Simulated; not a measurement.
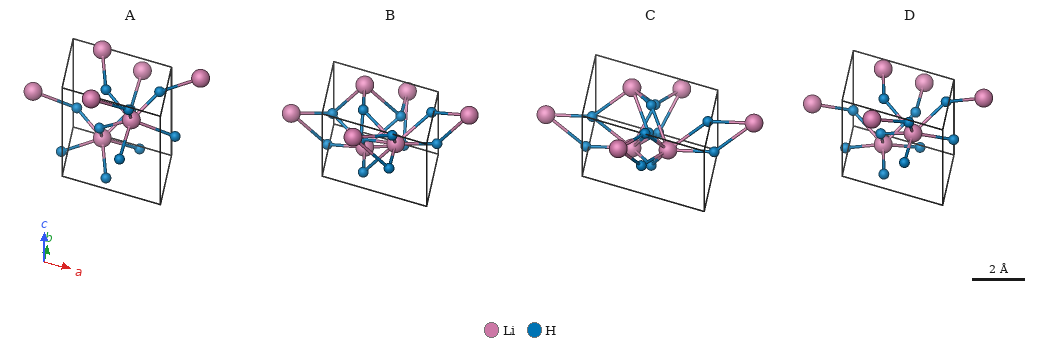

4 geometries from one relaxation of solid LiH₃ (built on the random type) (coarse preliminary run), in shuffled order. The picture is a ball-and-stick view of the cell of the calculation, seen from a free direction.

Case: random cell with space group P31c (No. 159).

Level of theory: DFT PBE, scalar-relativistic, plane waves, PAW. Settings: plane-wave cutoff 420 eV; k-point mesh 6 × 6 × 4; occupations gaussian; smearing width 0.1 eV; no spin polarisation; cell and atoms relaxed; force threshold 0.04 eV/Å; at most 70 steps.

Put them in the order of the run, from the start to the converged end.

A, D, B, C. They are steps 0, 3, 6, 18, at +5.005 eV per cell of the calculation, +1.746 eV per cell of the calculation, +0.232 eV per cell of the calculation relative to the last. After 15 accepted moves (18 points after the start) the energy has fallen by 5.005 eV per cell of the calculation. The largest force component goes from 2.8 to 0.0089 eV/Å. Pressure: 0.00 GPa at the start and −0.06 GPa at the end. The line search rejected the trial step at point 15 of the run, counted from 0. At 2 points the geometry stayed and the basis and grid were re-selected for the new cell (energy shift of 49.6 meV per cell of the calculation at most each time). The largest moves relative to the cell, 0.80 Å, are those of H atoms. By element the largest moves are H 0.80 Å, Li 0.46 Å. Cell: a = b 4.662 → 5.787 Å (+24.1 %), c 3.749 → 2.560 Å (−31.7 %). Volume +5.2 %. Near-neighbour distances that change, for instance: Li–Li 3.749 → 2.560 Å, H–Li 3.030 → 2.012 Å, H–Li 1.547 → 2.005 Å, H–Li 1.974 → 1.793 Å. Bond angles that change, for instance: H–Li–H 137.0° → 112.8°, H–Li–H 100.6° → 120.0°, H–Li–H 121.7° → 112.8°. The space group (tolerance 0.01 Å) goes from P31c (No. 159) to P6_3mc (No. 186). The run took 26 s on 1 thread of Intel(R) Xeon(R) 6975P-C (Granite Rapids), on a shared host, peak memory 0.39 GiB.

Limits of the set-up: the k-point mesh may be coarse for a cell with partly filled bands.
